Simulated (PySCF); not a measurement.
# C3H3F2O3S (charge −1): what the fields show

```tsv
atom	x (Å)	y (Å)	z (Å)
O	1.6872	-1.0644	-0.3306
S	1.4994	-0.0396	0.6911
O	2.2862	1.1621	0.4839
O	1.4906	-0.5464	2.0501
C	-0.2402	0.4644	0.3534
F	-0.7751	1.4357	1.1438
C	-0.6234	0.3978	-1.0868
C	-1.0712	-0.6649	-0.1276
F	-2.4151	-0.7336	0.1524
H	-1.3842	1.0781	-1.4442
H	0.1711	0.1585	-1.7749
H	-0.6241	-1.6485	-0.1367
```

Geometry: GFN2-xTB.

The calculation used PBE0/pcSseg-1, SCF density, gas phase, non-relativistic in PySCF 2.14.0.

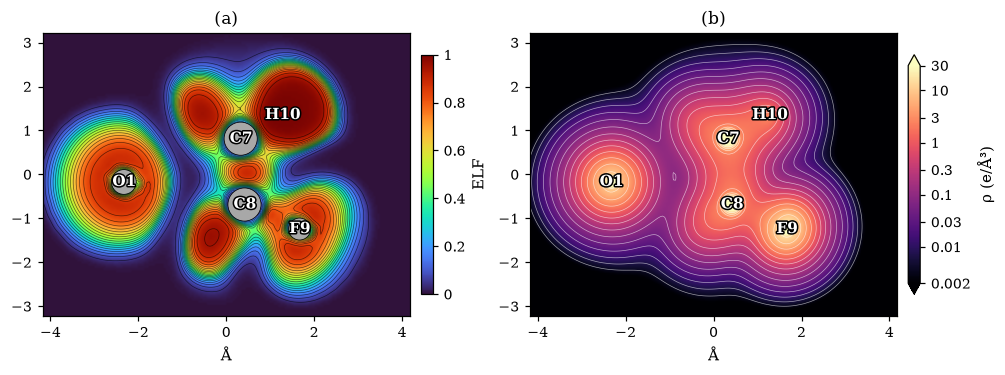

Figure 1. (a) electron localisation function; (b) total electron density on the plane of atoms C8, C7 and H10. Grey discs cover the atomic cores in the ELF map.

> What do the fields say about this system?

The plane passes through O, C, F and H nuclei. C–F (1.37 Å): the density is about 2.1 e/Å³ at the midpoint, with its minimum of 1.6 e/Å³ about 0.5 Å from C; the ELF peaks at about 0.85 between the atoms; a polar covalent bond. C–C (1.50 Å): ρ is about 1.6 e/Å³ halfway; the ELF peaks at about 0.90 between the atoms (a shared electron pair). C–H (1.08 Å): ρ is about 2 e/Å³ halfway; the ELF climbs to about 1 towards the hydrogen, as it does in any bond to H; a covalent bond by its length. The ELF also peaks beside F9 and O1, away from the bonds: lone-pair regions.

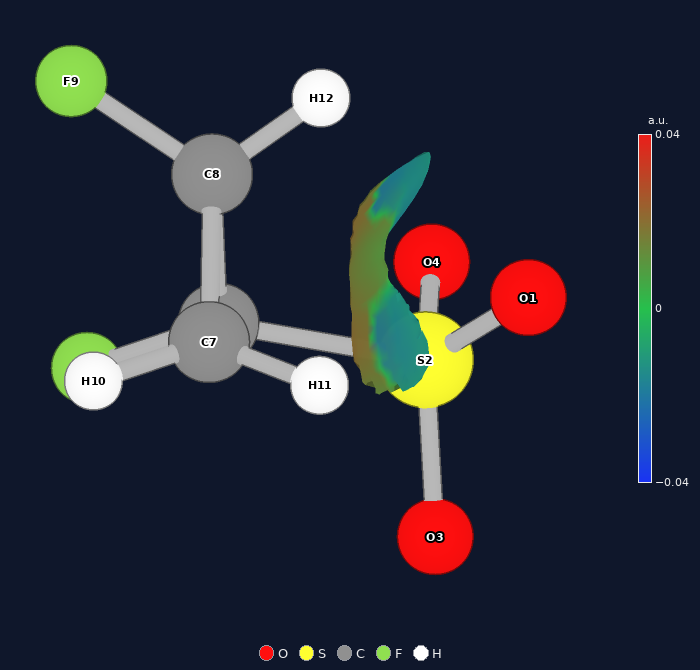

Figure 2. Non-covalent interaction (NCI) plot: the surface where the reduced density gradient is 0.5, for densities under 0.05 a.u., coloured by sign(λ₂)ρ; seen at an oblique angle.

> Identify the weak interactions.

Between O1 and S2 on one side and C7 and H11 on the other: a weak contact, attractive (blue-green) on one side and crowded (olive to red) on the other.

Timing: the PBE0/pcSseg-1 NMR shielding run behind this (12 atoms in its input) took 28 s of wall time on one thread of Arm Neoverse V1, with a peak memory of 0.84 GiB. The host was shared, so the time is rough.
